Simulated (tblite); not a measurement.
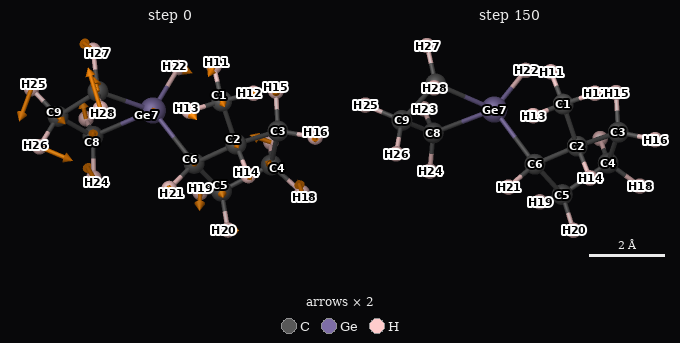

The structure of C9H18Ge before (left) and after (right) a relaxation, at one scale. The orange arrows give the displacements, magnified 2 times.

A ball-and-stick model, seen from a free direction.

Theory: GFN2-xTB geometry optimisation, gas phase in tblite. 

> What changed between the two?

The energy falls by 54.7 kJ/mol in 150 geometry steps. The largest move after the best rigid fit is that of an H atom, 0.58 Å. By element the largest moves are H 0.58 Å, C 0.22 Å, Ge 0.05 Å. Among the contacts that change: C–Ge 1.926 → 2.004 Å, C–Ge 1.973 → 2.016 Å, C–H 1.122 → 1.090 Å, C–C 1.516 → 1.539 Å. Bond angles that change, for instance: Ge–C–H 110.7° → 121.0°, Ge–C–H 111.7° → 120.8°, C–Ge–H 119.1° → 113.6°. Among other motions, torsion angles change about C–C by about 25°, C–C by about 25°.

Run time: the GFN2-xTB geometry optimisation behind this (28 atoms in its input) needed 3.8 s of wall time on one thread of AMD EPYC, with a peak memory of 0.18 GiB. The host was shared with other jobs, which can slow a run.
